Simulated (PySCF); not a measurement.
**Two runs on C6H18AlP**

System: C6H18AlP, SMILES [CH3][Al-]([CH3])([CH3])[P+](C)(C)C.
Method of run A: GIAO PBE0/cc-pVDZ NMR shielding, non-relativistic, gas phase (PySCF 2.14.0).

The geometry comes from this level: PBE0-D3(BJ)/def2-SVP. Text and figures count atoms from 1; the logs count them from 0 in places.

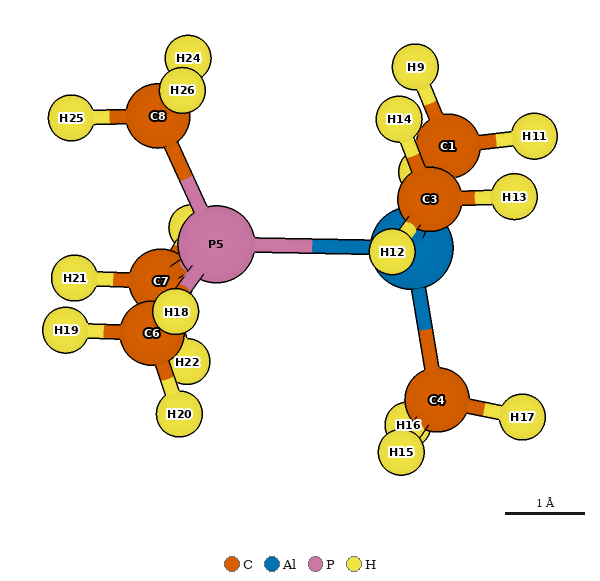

Figure 1. The structure as given in the input (ball-and-stick view, seen at a tilt; atoms are numbered from 1 in the order of the input). Sticks mark near contacts.

### The input, run A
```
{"job": {"kind": "nmr", "xc": "PBE0", "basis": "cc-pVDZ", "pop": true}, "charge": 0, "multiplicity": 1}
C      1.862442     1.748038    -0.778237
Al     1.423908    -0.115703    -0.240703
C      1.995468    -0.689739     1.577049
C      1.415221    -1.500912    -1.668002
P     -1.019769     0.094611     0.159437
C     -1.819646    -1.473929     0.648808
C     -1.997330     0.662407    -1.276414
C     -1.468725     1.260125     1.493054
H      1.621389     2.489625     0.003668
H      1.349677     2.063521    -1.703865
H      2.944892     1.848861    -0.975016
H      1.532003    -1.638820     1.899327
H      3.087388    -0.855250     1.604613
H      1.779104     0.065730     2.352897
H      0.977529    -2.459320    -1.337967
H      0.871685    -1.182356    -2.574981
H      2.447051    -1.727644    -1.991504
H     -1.346357    -1.843250     1.570365
H     -2.900974    -1.352707     0.815183
H     -1.651269    -2.220368    -0.141272
H     -3.069852     0.738070    -1.040281
H     -1.854704    -0.043864    -2.107380
H     -1.622916     1.645310    -1.597954
H     -1.087704     2.259593     1.236616
H     -2.557266     1.311731     1.648133
H     -0.980231     0.940126     2.425062
```

The first line tells a small driver script what to run in PySCF; the rest is the geometry in Å.

Launched with:
```bash
OMP_NUM_THREADS=1 python <driver script> task.json out
```

Hardware: 1 CPU thread, shared host.

### Output (run A)
```
coarse grid: 20928 points
cycle   1  E = -822.6044722733  dE =  1.696e-01  |g| = 6.897e-01  |ddm| = 8.660e+00
cycle   2  E = -822.5668414971  dE =  3.763e-02  |g| = 7.787e-01  |ddm| = 2.948e+00
cycle   3  E = -822.7375870115  dE = -1.707e-01  |g| = 3.123e-02  |ddm| = 1.516e+00
cycle   4  E = -822.7377736864  dE = -1.867e-04  |g| = 1.909e-02  |ddm| = 9.431e-02
cycle   5  E = -822.7378764707  dE = -1.028e-04  |g| = 2.353e-03  |ddm| = 3.918e-02
cycle   6  E = -822.7378780723  dE = -1.602e-06  |g| = 6.764e-04  |ddm| = 5.222e-03
final grid: 187760 points
cycle   7  E = -822.7545301424  dE = -3.427e-05  |g| = 1.102e-02  |ddm| = 7.772e-02
cycle   8  E = -822.7545209456  dE =  9.197e-06  |g| = 1.259e-02  |ddm| = 4.171e-02
cycle   9  E = -822.7545626260  dE = -4.168e-05  |g| = 2.959e-04  |ddm| = 2.247e-02
cycle  10  E = -822.7545626511  dE = -2.507e-08  |g| = 1.120e-04  |ddm| = 9.253e-04
cycle  11  E = -822.7545626548  dE = -3.703e-09  |g| = 2.578e-05  |ddm| = 2.779e-04
cycle  12  E = -822.7545626550  dE = -1.926e-10  |g| = 5.376e-06  |ddm| = 6.893e-05
converged SCF energy = -822.7545626550

GIAO shielding tensors (ppm)
atom      isotropic    diamagn.    paramagn.     s11        s22        s33       span
  0 C      207.456     244.985     -37.529    202.243    208.727    211.398      9.155
  1 Al     461.917     804.771    -342.855    432.172    475.786    477.792     45.620
  2 C      207.148     245.126     -37.978    202.050    208.337    211.058      9.007
  3 C      207.308     245.055     -37.747    202.146    208.524    211.252      9.106
  4 P      444.404     975.389    -530.985    414.825    458.868    459.520     44.695
  5 C      185.517     250.879     -65.362    178.472    179.649    198.428     19.956
  6 C      185.539     250.791     -65.253    178.362    179.711    198.543     20.182
  7 C      185.574     250.839     -65.265    178.458    179.775    198.488     20.030
  8 H       32.214      31.839       0.375     27.915     30.628     38.100     10.185
  9 H       32.203      31.743       0.460     27.939     30.482     38.187     10.248
 10 H       31.919      29.586       2.332     27.919     28.475     39.362     11.444
 11 H       32.221      31.938       0.283     27.914     30.687     38.063     10.149
 12 H       31.909      29.652       2.257     27.909     28.450     39.367     11.458
 13 H       32.218      31.886       0.332     27.947     30.622     38.085     10.137
 14 H       32.215      31.845       0.370     27.915     30.627     38.103     10.188
 15 H       32.212      31.850       0.361     27.939     30.584     38.112     10.173
 16 H       31.911      29.608       2.303     27.907     28.463     39.363     11.456
 17 H       30.080      32.730      -2.650     25.277     28.525     36.440     11.163
 18 H       30.506      30.556      -0.050     26.147     27.917     37.456     11.309
 19 H       30.074      32.735      -2.661     25.206     28.577     36.438     11.232
 20 H       30.495      30.497      -0.003     26.134     27.915     37.436     11.302
 21 H       30.088      32.616      -2.528     25.308     28.450     36.506     11.198
 22 H       30.086      32.612      -2.527     25.254     28.483     36.520     11.266
 23 H       30.086      32.641      -2.555     25.315     28.424     36.518     11.203
 24 H       30.501      30.526      -0.025     26.137     27.914     37.451     11.314
 25 H       30.075      32.711      -2.637     25.195     28.601     36.428     11.233
```

The input of run B differs as follows (lines with − go, lines with + come):
```diff
-"basis": "cc-pVDZ"
+"basis": "pcSseg-0"
```

Predict how the results change.

The total energy of run B is 750.2 kcal/mol higher, which measures the change of settings and not a stability. The HOMO goes from −6.58 to −6.88 eV. The LUMO goes from 0.97 to 1.17 eV. The dipole moment goes from 5.27 to 5.16 D. Of all shieldings, the largest change is that of Al2, by −79.0 ppm. The number of SCF iterations is the same. The basis functions go from 210 to 116.

### Output (run B)
```
coarse grid: 20928 points
cycle   1  E = -821.4257403001  dE = -3.100e-02  |g| = 5.963e-01  |ddm| = 4.647e+00
cycle   2  E = -821.4033372127  dE =  2.240e-02  |g| = 6.597e-01  |ddm| = 1.615e+00
cycle   3  E = -821.5213506996  dE = -1.180e-01  |g| = 2.270e-02  |ddm| = 8.273e-01
cycle   4  E = -821.5214748066  dE = -1.241e-04  |g| = 1.039e-02  |ddm| = 5.781e-02
cycle   5  E = -821.5215029052  dE = -2.810e-05  |g| = 2.674e-03  |ddm| = 1.471e-02
cycle   6  E = -821.5215048330  dE = -1.928e-06  |g| = 4.982e-04  |ddm| = 4.605e-03
final grid: 187760 points
cycle   7  E = -821.5589613787  dE = -2.771e-05  |g| = 7.190e-03  |ddm| = 3.378e-02
cycle   8  E = -821.5589576358  dE =  3.743e-06  |g| = 8.254e-03  |ddm| = 1.559e-02
cycle   9  E = -821.5589749701  dE = -1.733e-05  |g| = 1.085e-04  |ddm| = 8.171e-03
cycle  10  E = -821.5589749727  dE = -2.644e-09  |g| = 7.893e-05  |ddm| = 3.387e-04
cycle  11  E = -821.5589749744  dE = -1.614e-09  |g| = 1.776e-05  |ddm| = 1.120e-04
cycle  12  E = -821.5589749745  dE = -9.368e-11  |g| = 2.034e-06  |ddm| = 3.089e-05
converged SCF energy = -821.5589749745

GIAO shielding tensors (ppm)
atom      isotropic    diamagn.    paramagn.     s11        s22        s33       span
  0 C      204.123     256.171     -52.048    198.377    205.565    208.426     10.049
  1 Al     382.948     793.132    -410.185    353.691    396.248    398.903     45.212
  2 C      203.868     256.194     -52.327    198.220    205.227    208.155      9.935
  3 C      204.008     256.187     -52.179    198.311    205.401    208.312     10.001
  4 P      457.403     968.412    -511.008    398.615    486.628    486.966     88.351
  5 C      182.274     259.727     -77.452    174.768    175.103    196.951     22.182
  6 C      182.352     259.649     -77.297    174.883    175.127    197.046     22.163
  7 C      182.367     259.705     -77.338    174.731    175.368    197.001     22.271
  8 H       33.701      32.017       1.684     29.105     32.332     39.665     10.560
  9 H       33.680      31.968       1.711     29.125     32.166     39.749     10.624
 10 H       33.337      31.275       2.062     28.923     29.765     41.323     12.400
 11 H       33.707      32.070       1.638     29.104     32.391     39.626     10.522
 12 H       33.326      31.305       2.021     28.900     29.738     41.340     12.440
 13 H       33.696      32.044       1.652     29.129     32.319     39.639     10.510
 14 H       33.692      32.022       1.670     29.094     32.334     39.649     10.555
 15 H       33.698      32.021       1.677     29.131     32.272     39.691     10.560
 16 H       33.330      31.280       2.051     28.906     29.753     41.331     12.425
 17 H       31.764      32.416      -0.652     26.537     29.940     38.814     12.276
 18 H       31.947      33.548      -1.601     27.031     29.226     39.583     12.552
 19 H       31.750      32.406      -0.657     26.476     29.985     38.788     12.312
 20 H       31.940      33.513      -1.573     27.033     29.221     39.568     12.536
 21 H       31.770      32.368      -0.598     26.566     29.862     38.882     12.316
 22 H       31.760      32.356      -0.596     26.521     29.883     38.875     12.354
 23 H       31.769      32.394      -0.626     26.590     29.820     38.896     12.305
 24 H       31.945      33.526      -1.581     27.030     29.223     39.581     12.550
 25 H       31.751      32.380      -0.629     26.450     30.022     38.780     12.330
```

### The two runs side by side

```csv
quantity,run A,run B
outcome,converged,converged
total energy (hartree),−822.754563,−821.558975
HOMO (eV),−6.58,−6.88
LUMO (eV),0.97,1.17
dipole moment (D),5.27,5.16
shielding of C1 (ppm),207.5,204.1
shielding of Al2 (ppm),461.9,382.9
shielding of C3 (ppm),207.1,203.9
shielding of C4 (ppm),207.3,204.0
shielding of P5 (ppm),444.4,457.4
shielding of C6 (ppm),185.5,182.3
shielding of C8 (ppm),185.6,182.4
SCF iterations,12,12
basis functions,210,116
wall time (shared host),35 s,14 s
```

Hardware for the timed runs behind this: one thread of Arm Neoverse V2. The machines were shared with other jobs.
